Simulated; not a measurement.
# CH6BNOS: what the fields show

Input

```
crystal:
  periodic: [false, false, false]
  atoms:
    - {symbol: C, position_ang: [-0.090800, 1.458164, -0.806772]}
    - {symbol: O, position_ang: [0.157787, 0.077727, -0.816875]}
    - {symbol: B, position_ang: [0.078685, -0.728819, 0.281587]}
    - {symbol: N, position_ang: [0.360577, -2.092201, 0.107295]}
    - {symbol: S, position_ang: [-0.368721, -0.167731, 1.976627]}
    - {symbol: H, position_ang: [0.602163, 1.987923, -0.144320]}
    - {symbol: H, position_ang: [0.053278, 1.828167, -1.822450]}
    - {symbol: H, position_ang: [-1.118652, 1.680640, -0.500554]}
    - {symbol: H, position_ang: [0.330048, -2.769146, 0.846087]}
    - {symbol: H, position_ang: [0.612208, -2.459986, -0.793102]}
    - {symbol: H, position_ang: [-0.551171, 1.128263, 1.692975]}
basis:
  gaussian: {orbitals: def2-TZVPP}
hamiltonian: {xc: pbe0, dispersion: d4}
output: {orbitals: {seedname: orbitals}}
```

Run with:

```sh
dft run in.yaml --threads 4 --pin off --events-out ev --progress --plain --max-ram 10444MiB
```

Geometry: PBE0-D4/def2-TZVP.

Level of theory: RKS PBE0-D4/def2-TZVPP.

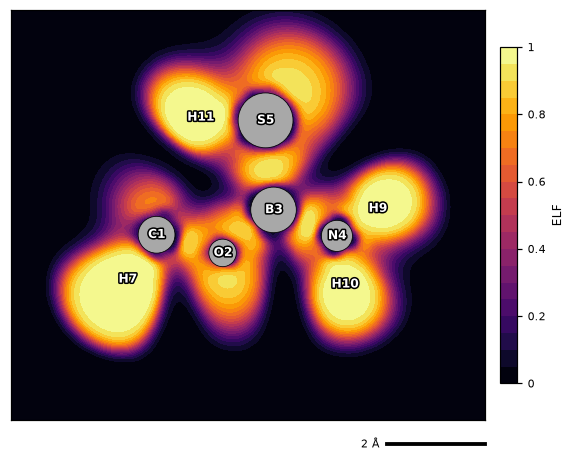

Figure 1. Electron localisation function on the plane of atoms B3, N4 and H10. Grey discs cover the atomic cores.

Interpret the plot.

Answer. Atoms in the plane: C, O, B, N, S and H. B–O (1.37 Å): the ELF peaks at about 0.90 between the atoms (a polar covalent bond). C–O (1.40 Å): the ELF peaks at about 0.85 between the atoms, as expected for a polar covalent bond. B–N (1.40 Å): the ELF peaks at about 0.95 between the atoms, as expected for a short, strongly polar bond. B–S (1.84 Å): the ELF peaks at about 0.95 between the atoms; a shared electron pair. N–H (1.00 Å): the ELF climbs to about 1 towards the hydrogen, as it does in any bond to H: an ordinary covalent bond to hydrogen. The ELF also peaks beside O2 and S5, away from the bonds: lone-pair regions.

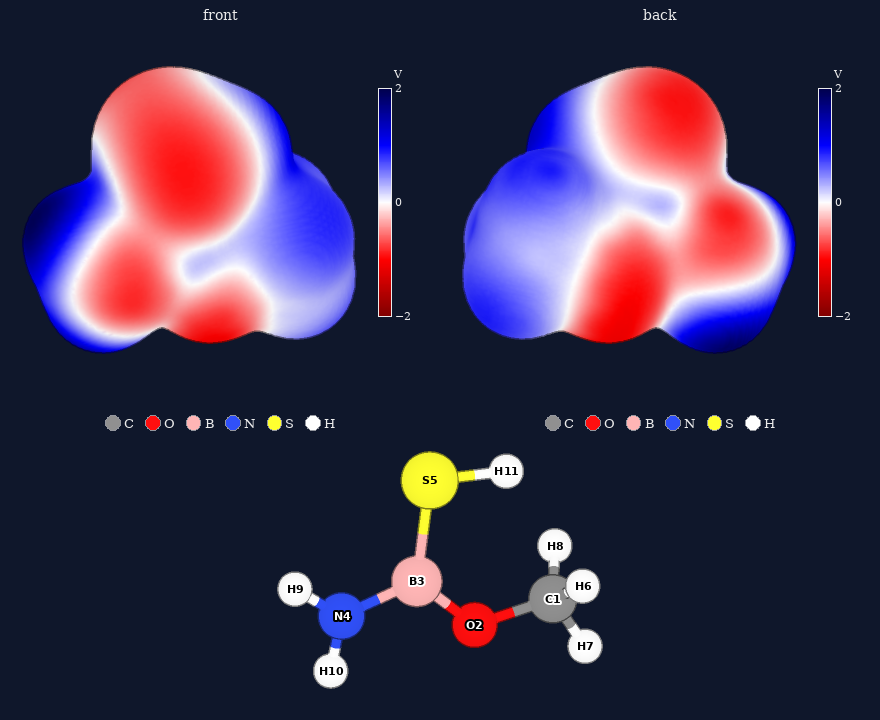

Figure 2. The electrostatic potential painted on the density surface at 0.002 e/bohr³, seen from the front and from behind; red is negative and blue positive. The bare structure is drawn below in the same view.

Where is the surface potential most negative and most positive?

Answer. The most negative region (about −1.1 V, or −25 kcal/mol for a unit charge) lies over O2, the most positive (about +1.8 V, or +42 kcal/mol for a unit charge) over H9 and H10. O2 is a likely acceptor of a hydrogen bond.

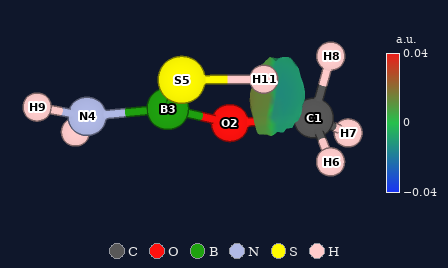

Figure 3. Non-covalent interaction (NCI) plot: the surface where the reduced density gradient is 0.5, for densities under 0.05 a.u., coloured by sign(λ₂)ρ; seen from one side.

Identify the weak interactions.

Answer. Between H11 on one side and C1 and H8 on the other: a weak contact, attractive (blue-green) on one side and crowded (olive to red) on the other.

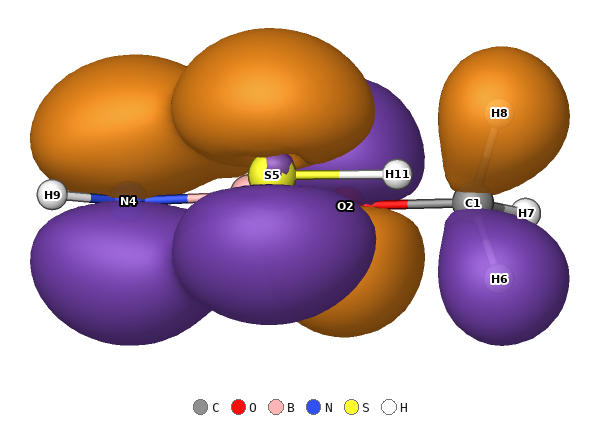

Figure 4. The HOMO−1 at ±0.08 Å⁻³ᐟ² (orange and purple are the two phases), seen from one side.

What is the character of this orbital?

Answer. By Hirshfeld shares it lies mainly on O2 (about 30 %), N4 (about 25 %), S5 (about 20 %) and B3 (about 10 %); largely a combination of lone pairs on O2, N4 and S5. Its energy is −7.86 eV.

Time and hardware: the PBE0-D4/def2-TZVPP single point behind this (11 atoms in its input) needed 2.9 s of wall time on 4 threads of Arm Neoverse V1. The host was shared, so the time is rough. The program was a development build.
